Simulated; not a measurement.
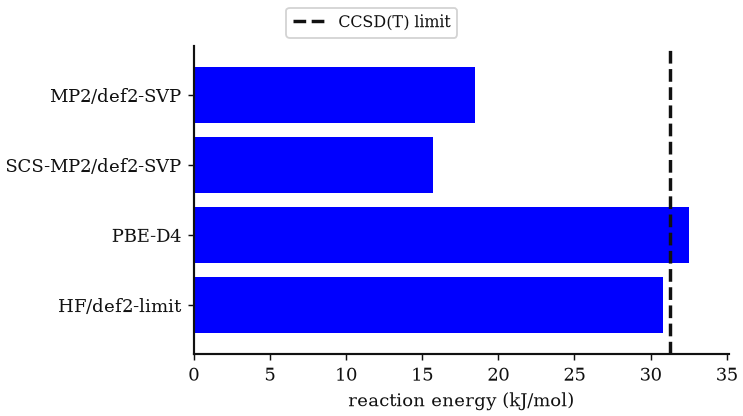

Electronic reaction energy of C₃H₆O (CC1CO1) + MoH₂O₂F₄ ([OH][Mo]([OH])([F])([F])([F])[F]) → CH₄F₄MoO₂ (C[O][Mo]([OH])([F])([F])([F])[F]) + C₂H₄O (C1CO1) (SMILES in brackets) at several levels (functionals in def2-TZVPP unless a basis is named), isolated molecules at PBE0-D4 triple-zeta geometries, minima by their frequencies, no zero-point or thermal terms. The line is frozen-core CCSD(T) at the basis limit (MP2 extrapolated from triple and quadruple zeta, plus CCSD(T) less MP2 in a smaller set). The distance of MP2/def2-SVP and SCS-MP2/def2-SVP to the limit includes basis error. Core potentials past Kr.

> Which level comes closest to the line (CCSD(T) limit), and which misses most?

Closest HF/def2-limit (30.8 kJ/mol), against 31.3 kJ/mol; farthest SCS-MP2/def2-SVP (15.7 kJ/mol).

> What do zero-point energy and temperature add?

Zero-point change 2.4 kJ/mol; at 298.15 K and 1 bar the CCSD(T) limit plus thermal terms gives an enthalpy of reaction of 34.4 and a free energy of 32.1 kJ/mol (harmonic PBE0-D4 modes, ideal gas).

Note: outer-core shells are correlated without core-valence functions, which makes the correlated values less sure.
